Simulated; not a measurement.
# W(100) / 3 × (3 Nb(100), 3 W(100)) / W(100): do interface resistances add?

Do coherent reflections add up in W(100) / 3 × (3 Nb(100), 3 W(100)) / W(100)?

Program: an electronic-structure code. Level of theory: plane-wave DFT, PBE, PAW files; ballistic transport by layer matching (Landauer), zero bias; PAW set soft_1. Results are calculated unless marked as measured.

## Step 1: Set-up

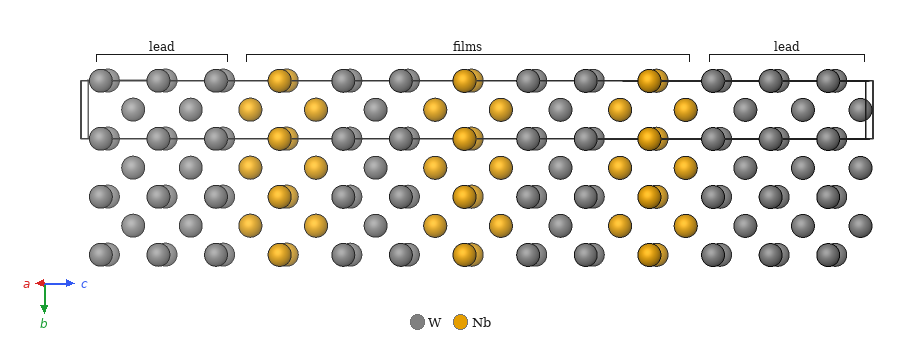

The cell as given, from the side, with the c axis across the page (tungsten grey, niobium orange). 1×3×1 cells are drawn. Some periodic images of atoms are drawn too.

The cell holds 26 atoms: 17 W and 9 Nb. Cell: a = 3.165 Å, b = 3.165 Å, c = 43.139 Å, α = 90.0°, β = 90.0°, γ = 90.0°. It derives from W and Nb. Regions: lead, 11 atoms (11 W); films, 15 atoms (9 Nb and 6 W). The structure is stacked along c, and the current runs across the ab planes.

## Step 2: With 3 films

The film is laid into the lead at the lead's in-plane lattice, and the cell closes on the lead's own image. The mesh across the current, 24×24, is finer than the density's, because channels open and close sharply across the zone. Energies from -1 to 1 eV in steps of 0.036 eV cover the slope of the Fermi function at 300 K, so the program can form a conductance.

input.yaml reads:

```yaml
crystal:
  lattice:
    - [3.1648, 0.0, 0.0]
    - [0.0, 3.1648, 0.0]
    - [0.0, 0.0, 43.1393312445]
  atoms:
    - { symbol: W, position: [0.0, 0.0, 0.0183405718] }
    - { symbol: W, position: [0.5, 0.5, 0.0550217153] }
    - { symbol: W, position: [0.0, 0.0, 0.0917028588] }
    - { symbol: W, position: [0.5, 0.5, 0.1283840023] }
    - { symbol: W, position: [0.0, 0.0, 0.1650651458] }
    - { symbol: Nb, position: [0.5, 0.5, 0.2043179709] }
    - { symbol: Nb, position: [0.0, 0.0, 0.2461424776] }
    - { symbol: Nb, position: [0.5, 0.5, 0.2879669843] }
    - { symbol: W, position: [0.0, 0.0, 0.3272198094] }
    - { symbol: W, position: [0.5, 0.5, 0.3639009529] }
    - { symbol: W, position: [0.0, 0.0, 0.4005820964] }
    - { symbol: Nb, position: [0.5, 0.5, 0.4398349215] }
    - { symbol: Nb, position: [0.0, 0.0, 0.4816594282] }
    - { symbol: Nb, position: [0.5, 0.5, 0.523483935] }
    - { symbol: W, position: [0.0, 0.0, 0.5627367601] }
    - { symbol: W, position: [0.5, 0.5, 0.5994179036] }
    - { symbol: W, position: [0.0, 0.0, 0.6360990471] }
    - { symbol: Nb, position: [0.5, 0.5, 0.6753518722] }
    - { symbol: Nb, position: [0.0, 0.0, 0.7171763789] }
    - { symbol: Nb, position: [0.5, 0.5, 0.7590008856] }
    - { symbol: W, position: [0.0, 0.0, 0.7982537107] }
    - { symbol: W, position: [0.5, 0.5, 0.8349348542] }
    - { symbol: W, position: [0.0, 0.0, 0.8716159977] }
    - { symbol: W, position: [0.5, 0.5, 0.9082971412] }
    - { symbol: W, position: [0.0, 0.0, 0.9449782847] }
    - { symbol: W, position: [0.5, 0.5, 0.9816594282] }
kpoints:
  mp_grid: { grid: [12, 12, 1] }
hamiltonian:
  xc: pbe
  pseudopotentials: { kind: paw, paw: { folder: soft_1 } }
scf:
  occupations: { method: fermi_dirac, width: 0.1 }
output:
  transmission: { leads: [[0, 1]], kmesh: [24, 24], e_range: [-1.0, 1.0], de: 0.036 }
  write_potential: true
  write_density: true
  volumetric_format: npy
  elf: true
```

Started as:

```sh
dft run input.yaml --threads 4 --pin off --max-ram 8192MiB --backend cpu --events-out ev --progress --plain --runs-dir out
```

Numbers of over 12 decimals in the logs are rounded to 6 here.

What it wrote:

```text
Engine: dft, x86_64-unknown-linux-gnu
Pseudopotentials: kind: paw
Pseudopotential: W, paw, valence charge 14, recommended cutoff 420 eV (normal), soft_1/W.paw
Pseudopotential: Nb, paw, valence charge 13, recommended cutoff 420 eV (normal), soft_1/Nb.paw
Functional definition: PBE
  parameter kappa = 0.804
  parameter beta = 0.066725
  exchange = pbe_x(kappa = kappa, mu = beta*pi^2/3)
  correlation = pbe_c(beta = beta)
Crystal: 26 atoms, lattice volume = 432.082 Å³
Basis set: ecut = 420 eV, 8513 PW (Γ)
Bands: 213, of which v1, the nominal top of the filled ones, is band 178 counted from 1 (177 counted from 0)
Symmetry: 16 space group operations
Space group: P4/mmm (ITA 123), of the structure as read, at distance tolerance 7.6e-5 Å
k-points: 28 of 144
Non-local potential: W, projectors of the file, l = 0: 3, l = 1: 2, l = 2: 2, l = 3: 1
Non-local potential: Nb, projectors of the file, l = 0: 3, l = 1: 2, l = 2: 2, l = 3: 1
PAW form: soft (Blöchl's): semilocal exchange-correlation on the pseudo side does not see the compensation charge
PAW one-centre angular grid: W, 590 points (default); XC on 64 Gauss nodes
PAW one-centre angular grid: Nb, 590 points (default); XC on 64 Gauss nodes
Initial density: superposition of atomic densities (chi_scale 0.1, normalization cell, long waves of neutral atoms (reshape's long-wave potential 48.37 eV rms, cloud 3.26 Å wide))
Initial wavefunctions: pseudopotential atomic-orbital guess
Functional: x = pbe(κ = 0.804, μ = 0.219515), c = pbe(β = 0.066725)
SCF iter   1: F=—  HF=-217614.483655 eV  |F-HF|=—  |Δ(HF+E_count)|=         —  Δρ=1.82e-1  dr2=2.74e3  ethr=3.10e-3  ⟨swp⟩=6.5  Hψ=23987  notcnv=0  defer=2
preconditioner: auto → Kerker (q_TF=auto, 2.640 Å⁻¹)  [metal: Δε(μ)=0.010 eV  Ē_g=4.850 eV  σ=0.100 eV  W_gap=0.03  n_scr=128 (ndim 8)  ℏωp=21.7 eV  f_vac=0.000  D(μ)=23.69/eV (n_scr^D=250)]
SCF iter   2: F=—  HF=-217562.087977 eV  |F-HF|=—  |Δ(HF+E_count)|=    5.24e1  Δρ=9.98e-2  dr2=9.83e2  ethr=3.10e-3  ⟨swp⟩=3.6  Hψ=10309  notcnv=0  defer=47
SCF iter   3: F=—  HF=-217534.667600 eV  |F-HF|=—  |Δ(HF+E_count)|=    2.74e1  Δρ=2.89e-2  dr2=1.70e2  ethr=3.10e-3  ⟨swp⟩=5.5  Hψ=15313  notcnv=0  defer=85
SCF iter   4: F=—  HF=-217532.064015 eV  |F-HF|=—  |Δ(HF+E_count)|=    2.60e0  Δρ=1.02e-2  dr2=2.52e0  ethr=3.10e-3  ⟨swp⟩=4.7  Hψ=11355  notcnv=0  defer=102
SCF iter   5: F=—  HF=-217531.928807 eV  |F-HF|=—  |Δ(HF+E_count)|=   1.35e-1  Δρ=1.77e-3  dr2=1.48e0  ethr=7.11e-4  ⟨swp⟩=3.3  Hψ=7894  notcnv=0  defer=82
SCF iter   6: F=—  HF=-217531.920740 eV  |F-HF|=—  |Δ(HF+E_count)|=   8.07e-3  Δρ=8.15e-4  dr2=2.09e-1  ethr=4.18e-4  ⟨swp⟩=1.4  Hψ=6461  notcnv=0  defer=78
SCF iter   7: F=—  HF=-217531.919393 eV  |F-HF|=—  |Δ(HF+E_count)|=   1.35e-3  Δρ=5.14e-4  dr2=4.26e-2  ethr=5.89e-5  ⟨swp⟩=1.5  Hψ=6297  notcnv=0  defer=72
SCF iter   8: F=—  HF=-217531.918777 eV  |F-HF|=—  |Δ(HF+E_count)|=   6.16e-4  Δρ=2.52e-4  dr2=9.71e-3  ethr=1.20e-5  ⟨swp⟩=1.0  Hψ=5944  notcnv=0  defer=71
SCF iter   9: F=—  HF=-217531.918628 eV  |F-HF|=—  |Δ(HF+E_count)|=   1.50e-4  Δρ=6.75e-5  dr2=6.82e-4  ethr=2.73e-6  ⟨swp⟩=1.0  Hψ=5892  notcnv=0  defer=71
SCF iter  10: F=—  HF=-217531.918607 eV  |F-HF|=—  |Δ(HF+E_count)|=   2.06e-5  Δρ=8.90e-6  dr2=8.32e-6  ethr=1.92e-7  ⟨swp⟩=1.3  Hψ=5917  notcnv=0  defer=71
SCF iter  11: F=—  HF=-217531.918543 eV  |F-HF|=—  |Δ(HF+E_count)|=   6.44e-5  Δρ=3.17e-6  dr2=4.77e-7  ethr=2.34e-9  ⟨swp⟩=2.1  Hψ=7257  notcnv=0  defer=71
SCF iter  12: F=-217531.918542 eV  HF=-217531.918542 eV  |F-HF|=2.21e-8  |Δ(HF+E_count)|=   2.54e-8  Δρ=7.24e-7  dr2=2.31e-8  ethr=2.82e-11  ⟨swp⟩=8.7  Hψ=17920  notcnv=0
SCF 1 converged in 12 iterations: F = -217531.918542 eV  dr2 = 2.31e-8
  greatest PAW one-centre occupation: 0.999 electrons in one spin orbital (limit 2), on the W atom at site 24 (counted from 0), in its partial waves of l = 0
transmission: 667 of 6643 steps passed
transmission: 1332 of 6643 steps passed
[...]
transmission: 6643 of 6643 steps passed
SCF converged after 12 iterations
Free energy (F): -217531.918542 eV
Harris-Foulkes:  -217531.918542 eV  (|F-HF|=2.21e-8)
Internal energy: -217531.416254 eV  (E = F + TS)
E sigma→0 (E₀):  -217531.667398 eV
Entropy (-TS):   -0.502288 eV (-19.319 meV/atom)
Fermi energy:    20.562997 eV
--- Per-component energies (eV) ---
  E_band       = -2114.586084
  E_kinetic    = 10532.827288
  E_local      = -20501.582285  (includes V_loc(G=0)·N_el)
  E_nonlocal   = 418.621106
  E_hartree    = 8499.908973
  E_xc         = -6045.163987
  E_vxc        = -5742.315085  (∫ρ·V_xc dr)
  E_paw        = -173562.604827  (= ΣΔE_a)
  E_vpaw       = -3821.958482  (= ΣTr[D̂ρ^β])
  E_aug_tail   = 0.002877  (compensation charges beyond the density's cutoff)
  E_ewald      = -36873.425400
  E_smearing   = -0.502288  (= −TS)
  E_closure    = -0.000000  (closes the sum)
  Σ components = -217531.918542   (vs F -217531.918542, Δ=0.00e0)
--- Band table (eV; the first three rows and the last of 28) ---
  k-point 0: bands = [... 174 lower, 20.5418, 20.5706, 20.6023, 20.8045, 20.8045, 20.8186, 20.8186, 21.1758, ... 31 higher]
  k-point 1: bands = [... 174 lower, 20.6921, 20.7330, 20.8282, 20.8594, 20.8689, 20.9012, 21.0741, 21.0967, ... 31 higher]
  k-point 2: bands = [... 174 lower, 20.7230, 20.8294, 20.9162, 20.9262, 21.1668, 21.1675, 21.1956, 21.2299, ... 31 higher]
  k-point 27: bands = [... 174 lower, 21.1862, 21.1862, 22.1480, 22.1480, 22.3809, 22.3809, 22.6048, 22.6048, ... 31 higher]
--- Transmission ---
  basis      : 89 plane waves across, 73 finite elements along
  points     : 91, standing for a mesh of 24 x 24
  filling    : by the input's occupations and mesh, since the crystals that have channels conduct as metals do. If one of these is a semiconductor, that mesh has misplaced its level
  energies   : 56 from -1.000000 to 0.980000 eV about the Fermi level, 0.036000 eV apart; the leads are filled to 0.000000 eV, and channels, transmission and decay are at 0.008000 eV
  crystal 0  : W1, at the sites [0, 1], period 1.5824 Å, over 17.41 Å; its Hamiltonian steps by up to 3.3 meV
    offset         : up to 0.0000 Å between an atom of the period and one for which it stands
    filled         : 29.7 meV under the level at which it is neutral
    channels       : 1.232639e0 a spin
    conductance    : 9.4588e14 S/m² at 300 K; may be off by some 0.0 % by where its bands' edges are placed, 6.7 % from the k-mesh, 2.4 % from the distance to neutral
    slowest decay  : 0.0244 /Å at (0.2917, 0.2500)
  junction   : crystal 0 to crystal 0, -0.70 to 40.86 Å
    transmission   : 4.014207e-1 a spin
    conductance    : 3.0548e14 S/m² at 300 K (3.3983e14 on every other point, 3.0314e14 on every other energy)
    error estimate : 0.8 % from the energy spacing and 0.0 % from band edges of the leads and from resonances (wavevectors taken as independent; lower de), 12.2 % from the k-mesh, 3.6 % from the steps of its leads' Hamiltonians or their offsets (lay more layers), 0.2 % from the distance to neutral
    resistance     : 2.2163e-3 Ω µm² beyond half of each lead's own
```

Run time: 2.4 min. Hardware: 4 threads of AMD EPYC 9B45 (Zen 5), shared host; peak memory 3 GiB.

This step gave:

```yaml
free_energy: -217531.9185 eV
energy_at_zero_smearing: -217531.6674 eV
fermi_energy: 20.56 eV
cell_area: 10.02 Å²
step_of_the_lead_s_potential: 3.3 meV
ballistic_conductance_of_the_lead: 9.46e14 S/m²
estimated_errors_of_the_lead_s_conductance: 0, 6.7, 2.4 % (band edges, k-mesh, distance from neutral)
lead_conductance_per_cell: 1.223 G₀
conductance_of_the_junction: 3.05e14 S/m²
junction_conductance_per_cell: 0.3949 G₀
estimated_errors_of_the_junction_s_conductance: 0.8, 0, 12.2, 3.6, 0.2 % (energy step, band edges, k-mesh, leads' steps, distance from neutral)
area_resistance_that_the_stack_adds_contact_term_taken_off_spin_by_spin: 2.216 fΩ m²
```

Per spin. Table of transmission, zone mean by energy, zero at the Fermi level:

```tsv
energy (eV)	transmission, zone mean
-1.000	0.406
-0.892	0.421
-0.784	0.492
-0.676	0.533
-0.640	0.504
-0.532	0.463
-0.496	0.481
-0.424	0.417
-0.316	0.420
-0.244	0.436
-0.172	0.410
-0.064	0.389
0.008	0.401
0.044	0.394
0.152	0.419
0.296	0.398
0.404	0.460
0.512	0.519
0.620	0.569
0.656	0.590
0.764	0.581
0.872	0.564
0.980	0.575
```

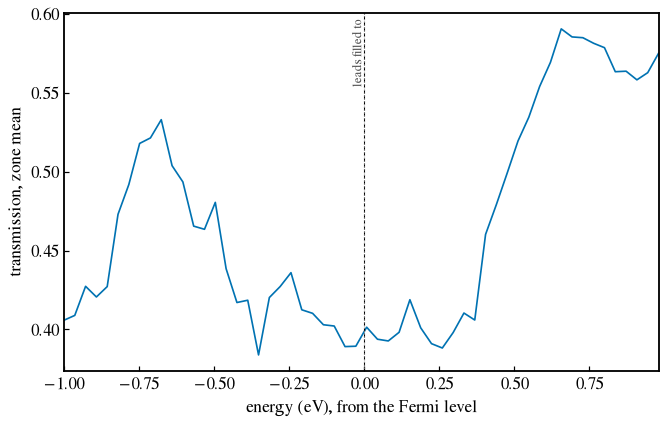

Transmission, zone mean against energy.

Per spin. The open channels, zone mean, lead by energy, zero at the Fermi level:

```tsv
energy (eV)	open channels, zone mean, lead
-1.000	1.32
-0.892	1.27
-0.784	1.29
-0.712	1.27
-0.604	1.17
-0.496	1.20
-0.388	1.18
-0.316	1.16
-0.208	1.18
-0.100	1.17
0.008	1.23
0.116	1.32
0.188	1.42
0.296	1.60
0.404	1.83
0.512	1.86
0.584	1.89
0.692	2.09
0.800	2.15
0.908	2.25
```

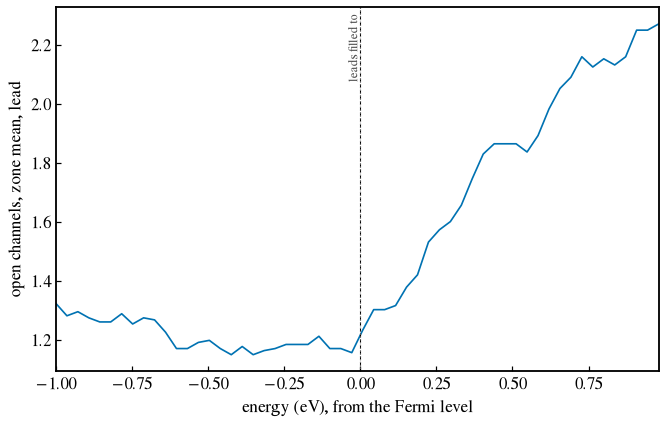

Open channels, zone mean, lead against energy.

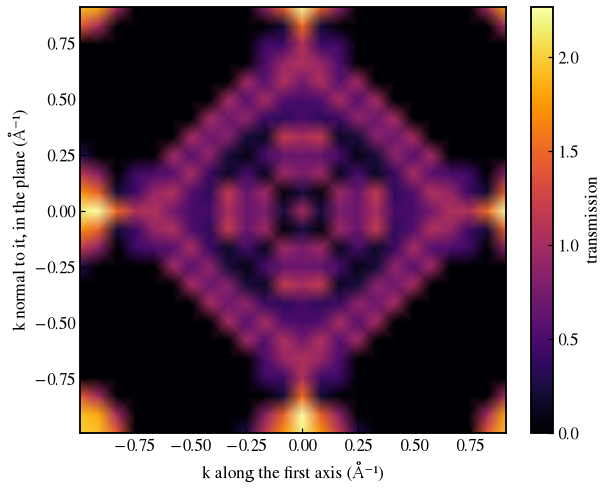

Transmission over k1 and k2. At 0.0080 eV from the Fermi level.

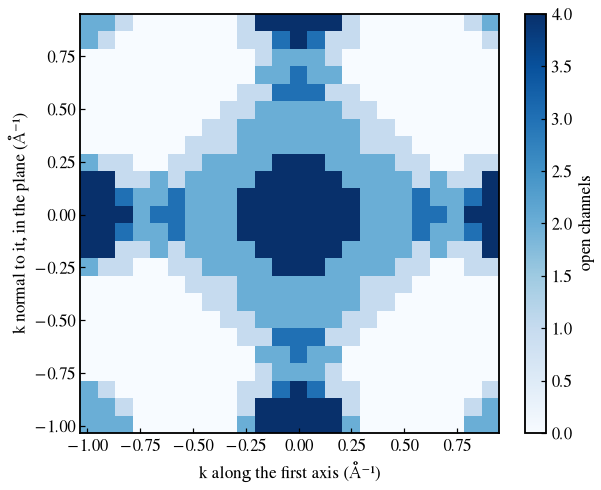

Open channels over k1 and k2. At 0.0080 eV from the Fermi level.

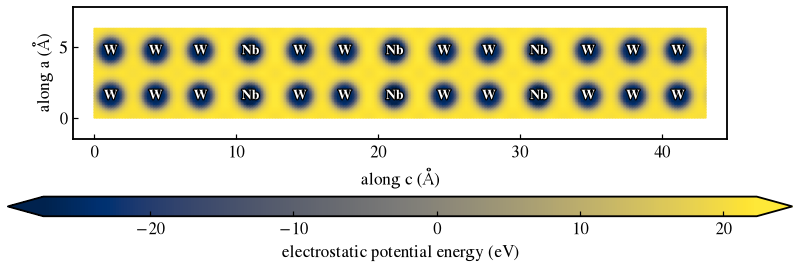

Electrostatic potential energy in the ca plane at fractional y = 0.000, with atoms of W and Nb within 0.2 Å of it. With pseudopotentials it is smooth inside the atoms' cores, unlike the true potential. The map starts off the cell's origin, so that atoms lie inside it.

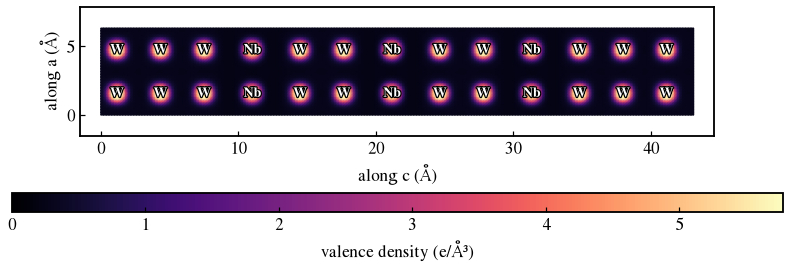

Valence density in the ca plane at fractional y = 0.000, with atoms of W and Nb within 0.2 Å of it. It is the smooth field of the valence electrons, not physical close to the nuclei. The map starts off the cell's origin, so that atoms lie inside it.

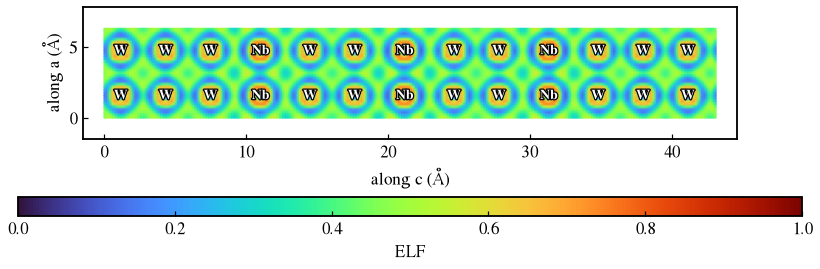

ELF in the ca plane at fractional y = 0.000, with atoms of W and Nb within 0.2 Å of it. It is the smooth field of the valence electrons, not physical close to the nuclei. The map starts off the cell's origin, so that atoms lie inside it.

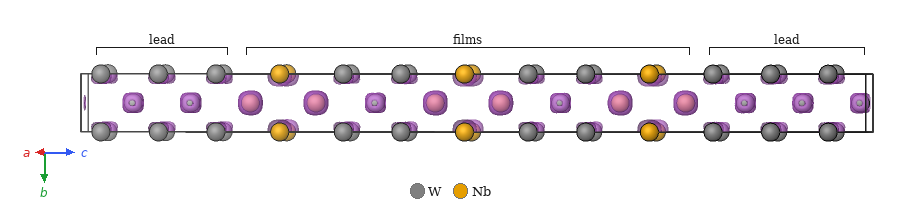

Surface of ELF = 0.68.

The lead's potential steps by 3.3 meV from period to period, small in itself. The program estimates the junction's conductance to 12 % from the k-mesh, 0.2 % from the leads' distance from neutral and 3.6 % from their steps.

By hand: 1/G − 1/G_lead = 1/0.3055 − 1/0.9459 = 2.22 fΩ m² with G in 10¹⁵ S/m².

(Continued in part 2 of 2.)

[Logs are printed without paths, hosts, clocks, repeated set-up lines and the standing remarks that a program may print on its own settings, such as how far it seeks lower states.]

[Hosts, paths, dates, database ids (printed as entryN), source tags and the programs' standing remarks are cut or masked in the printed files.]
